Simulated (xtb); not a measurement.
**Geometry relaxation, with input and output: CH₃GaOS (part 1 of 3)**

System: CH₃GaOS, SMILES O=C[S][GaH2].
Method: GFN2-xTB (xtb 6.7.1 later snapshot).

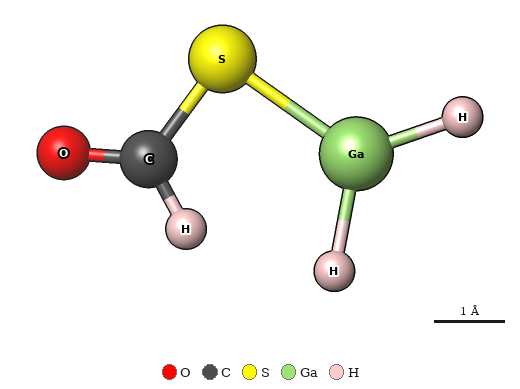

**Figure 1.** The starting structure (ball-and-stick view, seen on its broad side). Sticks mark near contacts.

Input (struc.tmol):
```
$coord
     -1.574406423471      4.912664314406      0.112060759190  o
     -0.862773359459      2.699095823803      0.145357733506  c
      2.048047379347      1.751568247654     -1.240718584384  s
      1.203509876990     -2.528944883542     -0.296460234431  ga
     -2.107592649534      1.101389077216      0.849734249199  h
     -1.603791664709     -3.059882335517      1.201242205641  h
      3.084845617623     -4.891197025630     -0.799278561672  h
$end
```

File .CHRG:
```
0
```

File .UHF:
```
0
```

Hardware: 1 thread of Arm Neoverse V2, 24 GiB of memory available, shared host.

Launch command:
```bash
xtb struc.tmol --ohess crude --gfn2 > struc.out
```

Output:
```
* xtb version 6.7.1
   ID    Z sym.   atoms
    1    8 o      1
    2    6 c      2
    3   16 s      3
    4   31 ga     4
    5    1 h      5-7

           -------------------------------------------------
          |                Calculation Setup                |
           -------------------------------------------------

          program call               : xtb struc.tmol --ohess crude --gfn2
          coordinate file            : struc.tmol
          omp threads                :                     1

           -------------------------------------------------
          |                 G F N 2 - x T B                 |
           -------------------------------------------------

      * Hamiltonian:
        H0-scaling (s, p, d)           1.850000    2.230000    2.230000
        zeta-weighting                 0.500000
      * Dispersion:
        s8                             2.700000
        a1                             0.520000
        a2                             5.000000
        s9                             5.000000
      * Repulsion:
        kExp                           1.500000    1.000000
        rExp                           1.000000
      * Coulomb:
        alpha                          2.000000
        third order                    shell-resolved
        anisotropic                    true
        a3                             3.000000
        a5                             4.000000
        cn-shift                       1.200000
        cn-exp                         4.000000
        max-rad                        5.000000

          ...................................................
          :                      SETUP                      :
          :.................................................:
          :  # basis functions                  31          :
          :  # atomic orbitals                  29          :
          :  # shells                           13          :
          :  # electrons                        22          :
          :  max. iterations                   250          :
          :  Hamiltonian                  GFN2-xTB          :
          :  restarted?                      false          :
          :  GBSA solvation                  false          :
          :  PC potential                    false          :
          :  electronic temp.          300.0000000     K    :
          :  accuracy                    1.0000000          :
          :  -> integral cutoff          0.2500000E+02      :
          :  -> integral neglect         0.1000000E-07      :
          :  -> SCF convergence          0.1000000E-05 Eh   :
          :  -> wf. convergence          0.1000000E-03 e    :
          :  Broyden damping             0.4000000          :
          :  net charge                          0          :
          :  unpaired electrons                  0          :
          ...................................................

 iter      E             dE          RMSdq      gap      omega  full diag
   1    -12.1297113 -0.121297E+02  0.176E+01    3.29       0.0  T
   2    -12.1911491 -0.614378E-01  0.940E+00    3.29       1.0  T
   3    -12.1501616  0.409875E-01  0.541E+00    3.61       1.0  T
   4    -12.2100616 -0.599000E-01  0.807E-01    3.54       1.0  T
   5    -12.2105243 -0.462684E-03  0.320E-01    3.59       1.0  T
   6    -12.2105210  0.327278E-05  0.196E-01    3.58       1.0  T
   7    -12.2105334 -0.123796E-04  0.516E-02    3.58       1.0  T
   8    -12.2105353 -0.190858E-05  0.178E-02    3.58       2.1  T
   9    -12.2105353 -0.172958E-07  0.434E-03    3.58       8.7  T
  10    -12.2105354 -0.407992E-08  0.206E-03    3.57      18.3  T
  11    -12.2105354 -0.701617E-08  0.567E-04    3.58      66.7  T
  12    -12.2105354 -0.489059E-09  0.163E-04    3.58     232.4  T

   *** convergence criteria satisfied after 12 iterations ***

         #    Occupation            Energy/Eh            Energy/eV
      -------------------------------------------------------------
         1        2.0000           -0.7448627             -20.2687
       ...           ...                  ...                  ...
         5        2.0000           -0.5671430             -15.4327
         6        2.0000           -0.5521794             -15.0256
         7        2.0000           -0.5380759             -14.6418
         8        2.0000           -0.4540079             -12.3542
         9        2.0000           -0.4402059             -11.9786
        10        2.0000           -0.4291106             -11.6767
        11        2.0000           -0.4259746             -11.5914 (HOMO)
        12                         -0.2945919              -8.0163 (LUMO)
        13                         -0.2901078              -7.8942
        14                         -0.2207563              -6.0071
        15                         -0.2127324              -5.7887
        16                         -0.1536284              -4.1804
       ...                                ...                  ...
        29                          1.1029998              30.0142
      -------------------------------------------------------------
                  HL-Gap            0.1313827 Eh            3.5751 eV
             Fermi-level           -0.3602832 Eh           -9.8038 eV

 SCC (total)                   0 d,  0 h,  0 min,  0.004 sec
 SCC setup                      ...        0 min,  0.000 sec (  1.573%)
 Dispersion                     ...        0 min,  0.000 sec (  0.680%)
 classical contributions        ...        0 min,  0.000 sec (  0.138%)
 integral evaluation            ...        0 min,  0.001 sec ( 15.127%)
 iterations                     ...        0 min,  0.002 sec ( 58.035%)
 molecular gradient             ...        0 min,  0.001 sec ( 23.023%)
 printout                       ...        0 min,  0.000 sec (  1.202%)

         :::::::::::::::::::::::::::::::::::::::::::::::::::::
         ::                     SUMMARY                     ::
         :::::::::::::::::::::::::::::::::::::::::::::::::::::
         :: total energy             -12.152837898200 Eh    ::
         :: gradient norm              0.085856372231 Eh/a0 ::
         :: HOMO-LUMO gap              3.575106007842 eV    ::
         ::.................................................::
         :: SCC energy               -12.210535361663 Eh    ::
         :: -> isotropic ES            0.035454194468 Eh    ::
         :: -> anisotropic ES          0.002060615204 Eh    ::
         :: -> anisotropic XC          0.002061173036 Eh    ::
         :: -> dispersion             -0.004350510265 Eh    ::
         :: repulsion energy           0.057697463464 Eh    ::
         :: add. restraining           0.000000000000 Eh    ::
         :: total charge               0.000000000000 e     ::
         :::::::::::::::::::::::::::::::::::::::::::::::::::::

      -----------------------------------------------------------
     |                   =====================                   |
     |                        A N C O P T                        |
     |                   =====================                   |
     |               Approximate Normal Coordinate               |
     |                Rational Function Optimizer                |
      -----------------------------------------------------------

          ...................................................
          :                      SETUP                      :
          :.................................................:
          :   optimization level             crude          :
          :   max. optcycles                   200          :
          :   ANC micro-cycles                  20          :
          :   degrees of freedom                15          :
          :.................................................:
          :   RF solver                   davidson          :
          :   write xtbopt.log                true          :
          :   linear?                        false          :
          :   energy convergence         0.5000000E-03 Eh   :
          :   grad. convergence          0.1000000E-01 Eh/α :
          :   maximum RF displ.          1.0000000          :
          :   Hlow (freq-cutoff)         0.1000000E-01      :
          :   Hmax (freq-cutoff)         5.0000000          :
          :   S6 in model hess.         20.0000000          :
          ...................................................

generating ANC from exact Hessian ...
Using Lindh-Hessian (1995)
 Shifting diagonal of input Hessian by    1.1923613448936178E-002
 Lowest  eigenvalues of input Hessian
    0.010000    0.011763    0.000000    0.000000    0.000000    0.000000
    0.000000    0.000000    0.012131    0.012932    0.013510    0.015422
    0.015668    0.053840    0.135727    0.178100    0.236622    0.285375
 Highest eigenvalues
    0.178100    0.236622    0.285375    0.497480    1.164221    2.007998

........................................................................
.............................. CYCLE    1 ..............................
........................................................................

 iter      E             dE          RMSdq      gap      omega  full diag
   1    -12.2105354 -0.122105E+02  0.432E-05    3.58       0.0  T
   2    -12.2105354 -0.176570E-11  0.195E-05    3.58    1940.4  T
   3    -12.2105354 -0.119016E-12  0.982E-06    3.58    3847.1  T
     SCC iter.                  ...        0 min,  0.001 sec
     gradient                   ...        0 min,  0.001 sec
 * total energy  :   -12.1528379 Eh     change       -0.2896350E-10 Eh
   gradient norm :     0.0858586 Eh/α   predicted     0.0000000E+00 (-100.00%)
   displ. norm   :     0.4372148 α      lambda       -0.1419243E-01
   maximum displ.:     0.3387657 α      in ANC's #6, #8, #9, ...

........................................................................
.............................. CYCLE    2 ..............................
........................................................................

 iter      E             dE          RMSdq      gap      omega  full diag
   1    -12.2178474 -0.122178E+02  0.129E+00    3.52       0.0  T
   2    -12.2182338 -0.386387E-03  0.770E-01    3.47       1.0  T
   3    -12.2182424 -0.861340E-05  0.164E-01    3.49       1.0  T
   4    -12.2182558 -0.134064E-04  0.706E-02    3.46       1.0  T
   5    -12.2182611 -0.529646E-05  0.486E-02    3.48       1.0  T
   6    -12.2182630 -0.196341E-05  0.251E-02    3.47       1.5  T
   7    -12.2182631 -0.254244E-07  0.442E-03    3.47       8.6  T
   8    -12.2182631 -0.116751E-07  0.200E-03    3.47      18.9  T
   9    -12.2182631 -0.486365E-09  0.420E-04    3.47      90.0  T
  10    -12.2182631 -0.221672E-10  0.908E-05    3.47     416.2  T
     SCC iter.                  ...        0 min,  0.001 sec
     gradient                   ...        0 min,  0.001 sec
 * total energy  :   -12.1530970 Eh     change       -0.2590702E-03 Eh
   gradient norm :     0.0707544 Eh/α   predicted    -0.8452702E-02 (3162.71%)
   displ. norm   :     0.5255253 α      lambda       -0.2508933E-01
   maximum displ.:     0.3889129 α      in ANC's #6, #8, #9, ...

........................................................................
.............................. CYCLE    3 ..............................
........................................................................

 iter      E             dE          RMSdq      gap      omega  full diag
   1    -12.2581870 -0.122582E+02  0.176E+00    4.25       0.0  T
   2    -12.2607960 -0.260898E-02  0.118E+00    4.10       1.0  T
   3    -12.2608381 -0.420575E-04  0.530E-01    4.13       1.0  T
   4    -12.2608492 -0.111099E-04  0.141E-01    4.09       1.0  T
   5    -12.2608908 -0.415684E-04  0.498E-02    4.11       1.0  T
   6    -12.2608915 -0.714051E-06  0.277E-02    4.11       1.4  T
   7    -12.2608916 -0.164947E-06  0.616E-03    4.11       6.1  T
   8    -12.2608916 -0.570713E-08  0.112E-03    4.11      33.8  T
   9    -12.2608916 -0.868642E-09  0.453E-04    4.11      83.5  T
  10    -12.2608916 -0.698090E-10  0.101E-04    4.11     374.4  T
     SCC iter.                  ...        0 min,  0.001 sec
     gradient                   ...        0 min,  0.001 sec
 * total energy  :   -12.1469578 Eh     change        0.6139195E-02 Eh
   gradient norm :     0.1545257 Eh/α   predicted    -0.1600920E-01 (-360.77%)
   displ. norm   :     0.3547040 α      lambda       -0.2945059E-01
   maximum displ.:     0.2889222 α      in ANC's #8, #9, #13, ...

........................................................................
.............................. CYCLE    4 ..............................
........................................................................

 iter      E             dE          RMSdq      gap      omega  full diag
   1    -12.2367624 -0.122368E+02  0.168E+00    3.61       0.0  T
   2    -12.2385773 -0.181495E-02  0.102E+00    3.86       1.0  T
   3    -12.2386466 -0.692387E-04  0.462E-01    3.78       1.0  T
   4    -12.2386667 -0.201650E-04  0.158E-01    3.84       1.0  T
   5    -12.2387361 -0.693442E-04  0.605E-02    3.81       1.0  T
   6    -12.2387374 -0.127321E-05  0.384E-02    3.81       1.0  T
   7    -12.2387375 -0.178391E-06  0.645E-03    3.81       5.9  T
   8    -12.2387375 -0.506570E-08  0.147E-03    3.81      25.7  T
   9    -12.2387375 -0.748159E-09  0.476E-04    3.81      79.5  T
  10    -12.2387375 -0.360014E-10  0.139E-04    3.81     271.0  T
     SCC iter.                  ...        0 min,  0.001 sec
     gradient                   ...        0 min,  0.001 sec
 * total energy  :   -12.1583027 Eh     change       -0.1134492E-01 Eh
   gradient norm :     0.0308342 Eh/α   predicted    -0.1657796E-01 (  46.13%)
   displ. norm   :     0.2341413 α      lambda       -0.5521596E-02
   maximum displ.:     0.1603068 α      in ANC's #6, #4, #1, ...

........................................................................
.............................. CYCLE    5 ..............................
........................................................................

 iter      E             dE          RMSdq      gap      omega  full diag
   1    -12.2324843 -0.122325E+02  0.941E-01    3.71       0.0  T
   2    -12.2326867 -0.202463E-03  0.504E-01    3.79       1.0  T
   3    -12.2326940 -0.722916E-05  0.194E-01    3.75       1.0  T
   4    -12.2326977 -0.372966E-05  0.499E-02    3.77       1.0  T
   5    -12.2327022 -0.451186E-05  0.236E-02    3.77       1.6  T
   6    -12.2327024 -0.209768E-06  0.110E-02    3.77       3.4  T
   7    -12.2327025 -0.117250E-06  0.195E-03    3.77      19.4  T
   8    -12.2327025 -0.562995E-09  0.728E-04    3.77      51.9  T
   9    -12.2327025 -0.118211E-09  0.335E-04    3.77     112.8  T
     SCC iter.                  ...        0 min,  0.001 sec
     gradient                   ...        0 min,  0.001 sec
 * total energy  :   -12.1599463 Eh     change       -0.1643599E-02 Eh
   gradient norm :     0.0277619 Eh/α   predicted    -0.2912154E-02 (  77.18%)
   displ. norm   :     0.0900334 α      lambda       -0.1000477E-02
   maximum displ.:     0.0502691 α      in ANC's #1, #4, #6, ...

........................................................................
.............................. CYCLE    6 ..............................
........................................................................

 iter      E             dE          RMSdq      gap      omega  full diag
   1    -12.2383915 -0.122384E+02  0.454E-01    3.90       0.0  T
   2    -12.2384623 -0.708518E-04  0.234E-01    3.84       1.0  T
   3    -12.2384628 -0.444237E-06  0.101E-01    3.86       1.0  T
   4    -12.2384646 -0.176813E-05  0.269E-02    3.84       1.4  T
   5    -12.2384662 -0.162201E-05  0.100E-02    3.85       3.8  T
   6    -12.2384662 -0.463125E-08  0.226E-03    3.85      16.8  T
   7    -12.2384662 -0.429033E-08  0.116E-03    3.85      32.5  T
   8    -12.2384662 -0.316069E-09  0.463E-04    3.85      81.6  T
   9    -12.2384662 -0.277502E-10  0.121E-04    3.85     313.1  T
     SCC iter.                  ...        0 min,  0.001 sec
     gradient                   ...        0 min,  0.001 sec
 * total energy  :   -12.1604217 Eh     change       -0.4754351E-03 Eh
   gradient norm :     0.0022666 Eh/α   predicted    -0.5042928E-03 (   6.07%)
   displ. norm   :     0.0467155 α      lambda       -0.5101215E-04
   maximum displ.:     0.0303266 α      in ANC's #3, #1, #7, ...

   *** GEOMETRY OPTIMIZATION CONVERGED AFTER 6 ITERATIONS ***

------------------------------------------------------------------------
 total energy gain   :        -0.0075838 Eh       -4.7589 kcal/mol
 total RMSD          :         0.1449491 a0        0.0767 Å
 total power (kW/mol):        -3.3185554 (step)-1281.1042 (real)
------------------------------------------------------------------------

 ANCopt (total)                0 d,  0 h,  0 min,  0.016 sec
 optimizer setup                ...        0 min,  0.000 sec (  0.317%)
 model hessian                  ...        0 min,  0.000 sec (  0.620%)
 ANC generation                 ...        0 min,  0.000 sec (  0.392%)
 coordinate transformation      ...        0 min,  0.000 sec (  0.151%)
 single point calculation       ...        0 min,  0.015 sec ( 94.466%)
 optimization log               ...        0 min,  0.000 sec (  1.681%)
 hessian update                 ...        0 min,  0.000 sec (  0.110%)
 rational function              ...        0 min,  0.000 sec (  1.447%)
```

The xtb run behind this (7 atoms in its input) needed 0.13 s (wall time) on one thread of Arm Neoverse V2. The machine was shared, so the time is rough.
